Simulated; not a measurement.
## Electronic structure of C2H3BF2 in real space

```csv
atom,x (Å),y (Å),z (Å)
B,-0.1427,-0.7833,-0.0823
H,-0.8444,-0.5401,0.9388
F,-0.9402,-1.1573,-1.1296
F,0.8818,-1.6329,0.2357
C,0.5702,0.7720,-0.4920
C,-0.1267,0.9651,0.5052
H,1.2323,0.9578,-1.3109
H,-0.6301,1.4187,1.3351
```

A transition-state structure; geometry: PBE0-D4/def2-TZVP.

All numbers below come from RKS PBE0-D4/def2-TZVPP.

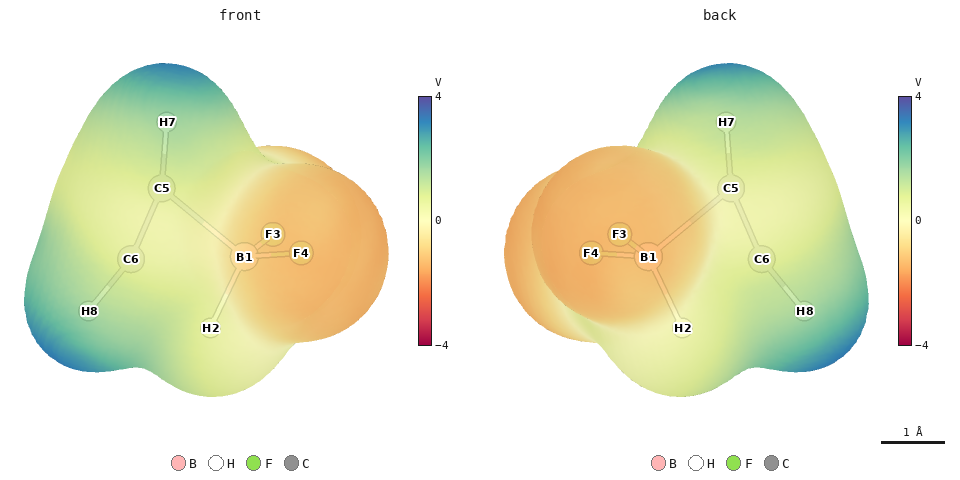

Figure 1. The molecular electrostatic potential painted on the density surface at 0.004 e/bohr³, seen from the front and from behind; red is negative and blue positive.

Question: Describe the electrostatic potential map.

Answer: The most negative region (about −1.5 V) lies over F3 and F4, the most positive (about +3.2 V) over H8.

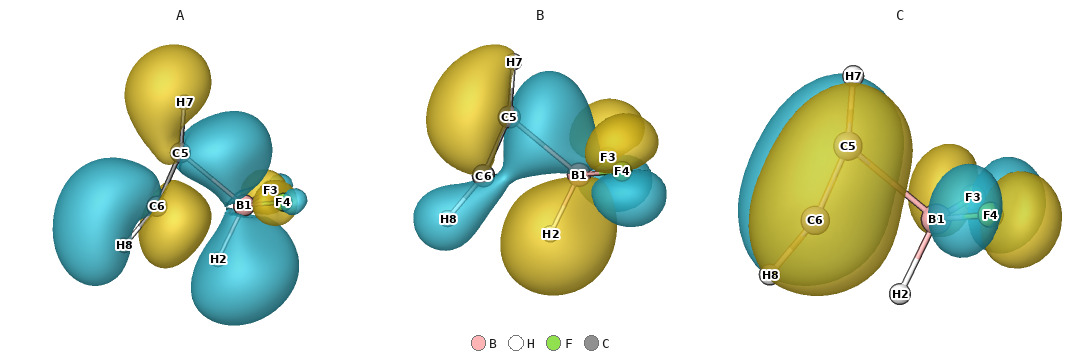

Figure 2. Three frontier orbitals at ±0.08 Å⁻³ᐟ² (yellow and cyan are the two phases), in no order.

Question: Order the three orbitals by energy and name them.

Answer: C is the HOMO−1 (−9.76 eV). By Hirshfeld shares it lies mainly on C6 (about 35 %), C5 (about 30 %), F4 (about 10 %) and F3 (about 10 %); π-bonding across C6–C5. B is the HOMO (−8.11 eV). It lies mainly on C5 (about 25 %), H2 (about 20 %), B1 (about 15 %), F3 (about 15 %), F4 (about 15 %) and C6 (about 10 %). A is the LUMO (−1.19 eV). Its weight (Hirshfeld) is mainly on C6 (about 35 %), C5 (about 15 %), B1 (about 15 %), H2 (about 10 %), H8 (about 10 %) and H7 (about 5 %).

Question: What is the HOMO–LUMO gap?

Answer: 6.92 eV between the orbital energies.

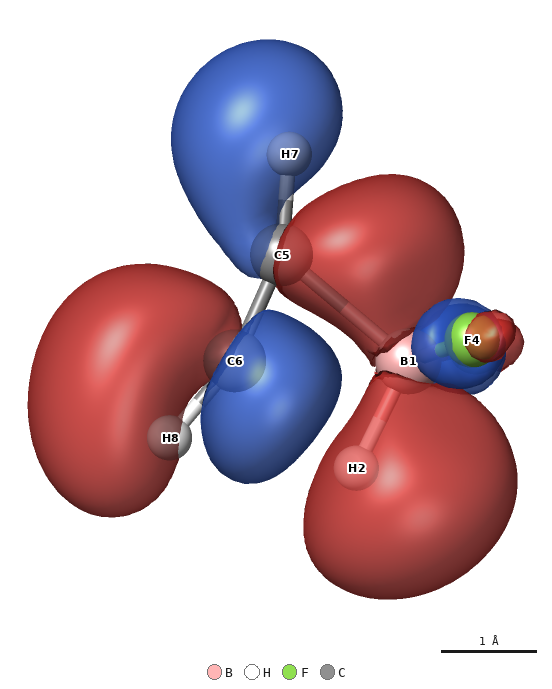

Figure 3. The LUMO at ±0.08 Å⁻³ᐟ² (blue and red are the two phases), seen across its widest extent.

Question: Where does this orbital lie, and at what energy?

Answer: Its weight (Hirshfeld) is mainly on C6 (about 35 %), C5 (about 15 %), B1 (about 15 %), H2 (about 10 %), H8 (about 10 %) and H7 (about 5 %). Its energy is −1.19 eV.

Cost: a run of the PBE0-D4/def2-TZVPP calculation behind this (8 atoms in its input) took 1.5 s of wall time on 4 threads of Arm Neoverse V2. Launch command: `dft run in.yaml --threads 4 --pin off --events-out ev --progress --plain --max-ram 9574MiB`. The host was shared, and the program was a development build.
